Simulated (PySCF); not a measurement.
# What a change does: excited-state calculation on C3H4F2Si

System: C3H4F2Si.
Method of the first run: TDDFT PBE0/6-31G*, vertical, gas phase, core orbitals frozen in the response (PySCF 2.14.0).

The geometry comes from this level: PBE0-D3(BJ)/def2-SVP. Text and figures count atoms from 1; the logs count them from 0 in places.

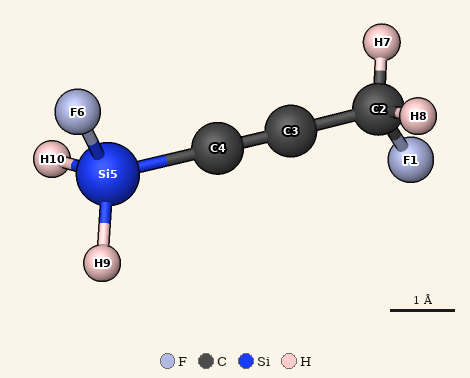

Fig. 1: The structure as given in the input (ball-and-stick view, seen at a tilt; atoms are numbered from 1 in the order of the input). Bond lengths as drawn: C–C 1.22 to 1.46 Å, C–F 1.37 Å, C–H 1.10 Å, C–Si 1.83 Å, F–Si 1.62 Å and H–Si 1.49 Å.

### The input, the first run
```
{"job": {"kind": "uv", "xc": "PBE0", "basis": "6-31G*"}, "charge": 0, "multiplicity": 1}
F     -2.850419     1.041711    -0.137509
C     -2.205137    -0.142060    -0.363772
C     -0.769431    -0.031815    -0.132731
C      0.431437     0.038175     0.056779
Si     2.231753     0.143680     0.339258
F      2.875194    -1.323184     0.075640
H     -2.386660    -0.457471    -1.406299
H     -2.625871    -0.913873     0.304344
H      2.506186     0.524053     1.748379
H      2.843352     1.099209    -0.619339
```

The first line tells a small driver script what to run in PySCF; the rest is the geometry in Å.

Launched with:
```bash
OMP_NUM_THREADS=1 python <driver script> task.json out
```

Hardware: 1 CPU thread, shared host.

### Output (the first run)
```
coarse grid: 9536 points
cycle   1  E = -605.3287154571  dE =  5.941e-01  |g| = 7.507e-01  |ddm| = 3.145e+00
cycle   2  E = -605.2194302546  dE =  1.093e-01  |g| = 1.108e+00  |ddm| = 1.475e+00
cycle   3  E = -605.4279468261  dE = -2.085e-01  |g| = 1.283e-01  |ddm| = 8.855e-01
cycle   4  E = -605.4308641802  dE = -2.917e-03  |g| = 7.743e-02  |ddm| = 1.584e-01
cycle   5  E = -605.4322838437  dE = -1.420e-03  |g| = 2.135e-02  |ddm| = 6.701e-02
cycle   6  E = -605.4323918457  dE = -1.080e-04  |g| = 3.166e-03  |ddm| = 2.165e-02
cycle   7  E = -605.4323936691  dE = -1.823e-06  |g| = 1.166e-03  |ddm| = 3.039e-03
final grid: 90248 points
cycle   8  E = -605.4037650025  dE = -1.719e-05  |g| = 5.314e-03  |ddm| = 1.606e-02
cycle   9  E = -605.4037609655  dE =  4.037e-06  |g| = 7.285e-03  |ddm| = 1.008e-02
cycle  10  E = -605.4037710829  dE = -1.012e-05  |g| = 1.141e-03  |ddm| = 5.504e-03
cycle  11  E = -605.4037713604  dE = -2.775e-07  |g| = 4.425e-04  |ddm| = 1.145e-03
cycle  12  E = -605.4037714083  dE = -4.791e-08  |g| = 9.178e-05  |ddm| = 4.026e-04
cycle  13  E = -605.4037714102  dE = -1.863e-09  |g| = 1.246e-05  |ddm| = 8.103e-05
cycle  14  E = -605.4037714102  dE = -2.376e-11  |g| = 7.618e-06  |ddm| = 1.395e-05
converged SCF energy = -605.4037714102

Static polarisability (au): isotropic 50.438, principal 35.393 37.222 78.699

Singlet excitations
state   eV       nm        f      main configurations
  1   5.2575    235.8   0.00106   H->L 0.97
  2   6.0693    204.3   0.01042   H-1->L 0.61, H->L+1 0.38
  3   6.6324    186.9   0.00031   H-1->L+1 0.98
  4   7.5708    163.8   0.00110   H-2->L 0.95
  5   7.9876    155.2   0.01248   H-3->L 0.95
  6   8.0797    153.5   0.00098   H-4->L 0.95
  7   8.3015    149.4   0.94439   H->L+1 0.46, H-1->L 0.29, H-1->L+2 0.11
  8   8.4215    147.2   0.00446   H->L+2 0.92
  9   8.5439    145.1   0.00478   H-5->L 0.96
 10   8.9032    139.3   0.00243   H->L+3 0.85, H-3->L+1 0.10

Triplet excitations (Tamm-Dancoff, eV): 4.6129 4.8020 5.2369 6.1770
```

The input of the second run differs as follows (lines with − go, lines with + come):
```diff
-"basis": "6-31G*"
+"basis": "def2-SVP"
```

How does the second run compare with the first run?

The total energy of the second run is 191.4 kcal/mol higher, which measures the change of settings and not a stability. The HOMO goes from −8.02 to −8.23 eV. The LUMO goes from −0.88 to −1.05 eV. The lowest excitation goes from 5.26 to 5.29 eV. The number of SCF iterations is the same. The basis functions go from 96 to 108.

### Output (the second run)
```
coarse grid: 9536 points
cycle   1  E = -604.9202321204  dE =  5.469e-01  |g| = 7.326e-01  |ddm| = 3.602e+00
cycle   2  E = -604.8131217322  dE =  1.071e-01  |g| = 1.084e+00  |ddm| = 1.753e+00
cycle   3  E = -605.0148218659  dE = -2.017e-01  |g| = 1.268e-01  |ddm| = 1.055e+00
cycle   4  E = -605.0174594781  dE = -2.638e-03  |g| = 8.042e-02  |ddm| = 1.639e-01
cycle   5  E = -605.0190123834  dE = -1.553e-03  |g| = 2.025e-02  |ddm| = 7.191e-02
cycle   6  E = -605.0191077966  dE = -9.541e-05  |g| = 3.474e-03  |ddm| = 2.045e-02
cycle   7  E = -605.0191100745  dE = -2.278e-06  |g| = 1.180e-03  |ddm| = 3.907e-03
final grid: 90248 points
cycle   8  E = -605.0987336495  dE = -1.534e-05  |g| = 4.284e-03  |ddm| = 1.618e-02
cycle   9  E = -605.0987316514  dE =  1.998e-06  |g| = 5.561e-03  |ddm| = 8.414e-03
cycle  10  E = -605.0987377320  dE = -6.081e-06  |g| = 9.114e-04  |ddm| = 4.843e-03
cycle  11  E = -605.0987378945  dE = -1.626e-07  |g| = 3.789e-04  |ddm| = 1.008e-03
cycle  12  E = -605.0987379289  dE = -3.444e-08  |g| = 9.304e-05  |ddm| = 3.775e-04
cycle  13  E = -605.0987379309  dE = -1.970e-09  |g| = 1.049e-05  |ddm| = 9.574e-05
cycle  14  E = -605.0987379309  dE = -1.671e-11  |g| = 6.257e-06  |ddm| = 1.539e-05
converged SCF energy = -605.0987379309

Static polarisability (au): isotropic 52.380, principal 37.171 39.696 80.274

Singlet excitations
state   eV       nm        f      main configurations
  1   5.2883    234.5   0.00126   H->L 0.97
  2   6.0853    203.7   0.00573   H-1->L 0.58, H->L+1 0.40
  3   6.6160    187.4   0.00043   H-1->L+1 0.98
  4   7.5053    165.2   0.00283   H-2->L 0.96
  5   8.0092    154.8   0.01430   H-3->L 0.96
  6   8.0952    153.2   0.00174   H-4->L 0.96
  7   8.2874    149.6   1.09608   H->L+1 0.49, H-1->L 0.30
  8   8.5309    145.3   0.00500   H-5->L 0.97
  9   8.6005    144.2   0.00185   H->L+2 0.92
 10   8.8950    139.4   0.00722   H-2->L+1 0.87

Triplet excitations (Tamm-Dancoff, eV): 4.6477 4.8256 5.2332 6.1727
```

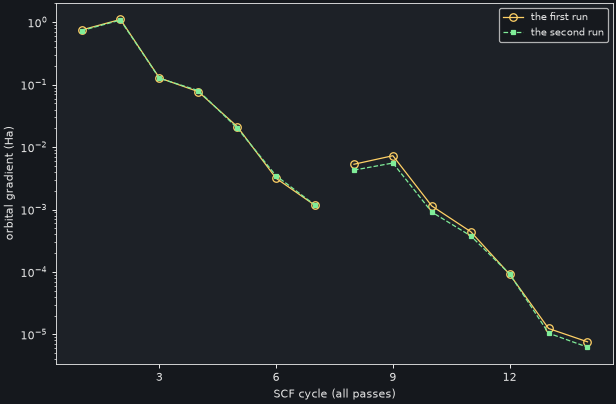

Fig. 2: Convergence of the two runs: orbital gradient against the SCF cycle. A break in a curve parts two SCF passes (coarse and final grid). The first run takes 14 cycles in all, and the second run takes 14.

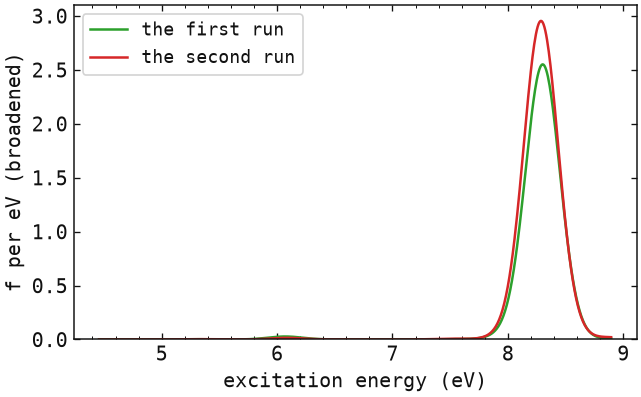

Fig. 3: Absorption of the two runs from their computed states, each broadened by a Gaussian of 0.35 eV full width; the range ends where the shorter list of states ends.

### The two runs side by side

| quantity | the first run | the second run |
| --- | --- | --- |
| outcome | converged | converged |
| total energy (hartree) | −605.403771 | −605.098738 |
| HOMO (eV) | −8.02 | −8.23 |
| LUMO (eV) | −0.88 | −1.05 |
| dipole moment (D) | 0.80 | 0.82 |
| lowest excitation (eV) | 5.26 | 5.29 |
| SCF iterations | 14 | 14 |
| strongest computed line (eV) | 8.30 | 8.29 |
| basis functions | 96 | 108 |
| wall time (shared host) | 13 s | 15 s |

Hardware for the timed runs behind this: one thread of Arm Neoverse N1. The machines were shared with other jobs.
